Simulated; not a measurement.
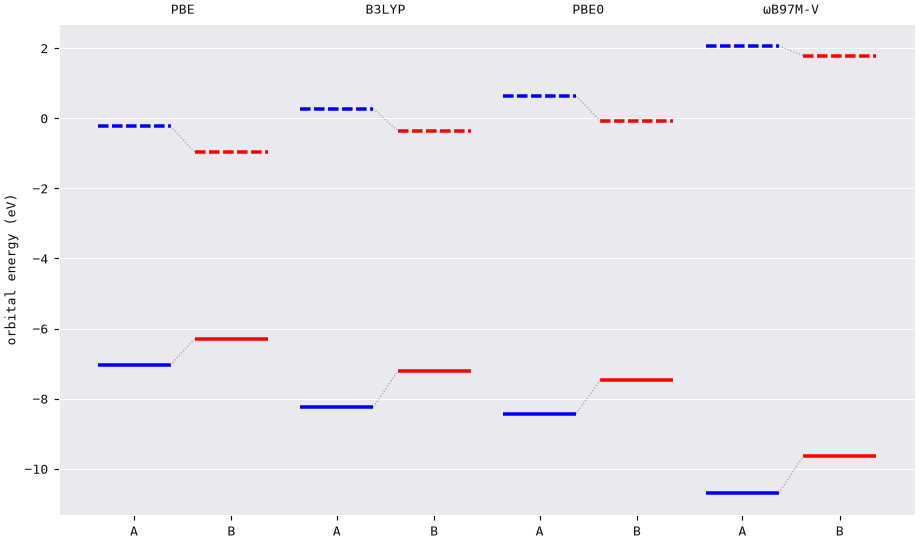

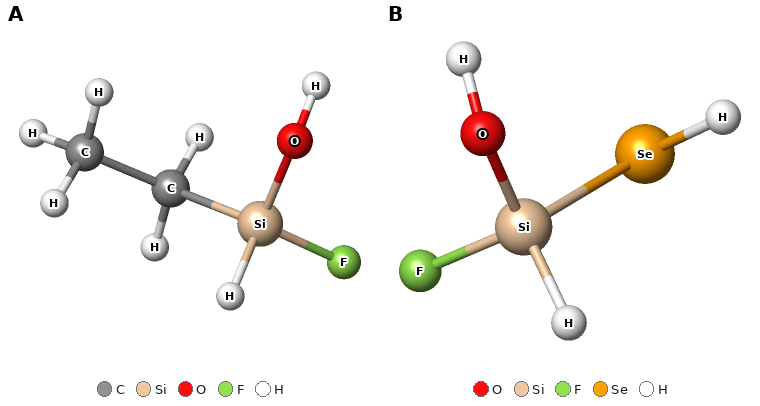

One change: A, C₂H₇FOSi (SMILES CC[Si@H](O)F), becomes B, SiH₃SeOF (SMILES O[Si@@H](F)[SeH]). C₂H₅ on Si is replaced by SeH. HOMO (solid) and LUMO (dashed) computed in def2-TZVPP at PBE0-D4/def2-TZVP geometries, both minima by their frequencies, gas phase. Empty levels above zero depend strongly on the basis.

### What does the change do to HOMO and LUMO?

PBE: the HOMO rises by 0.75 eV, the LUMO falls by 0.75 eV, and the separation goes from 6.80 to 5.31 eV. B3LYP: the HOMO rises by 1.02 eV, the LUMO falls by 0.63 eV, and the separation goes from 8.51 to 6.86 eV. PBE0: the HOMO rises by 0.96 eV, the LUMO falls by 0.72 eV, and the separation goes from 9.06 to 7.38 eV. ωB97M-V: the HOMO rises by 1.05 eV, the LUMO falls by 0.28 eV, and the separation goes from 12.75 to 11.42 eV.

### Do the functionals agree on the effect?

They agree on the direction for both levels; the HOMO shift lies between 0.75 and 1.05 eV and the LUMO shift between −0.75 and −0.28 eV, while the separations themselves differ by up to 6.1 eV between functionals.

Caveats: one conformer of each flexible molecule.
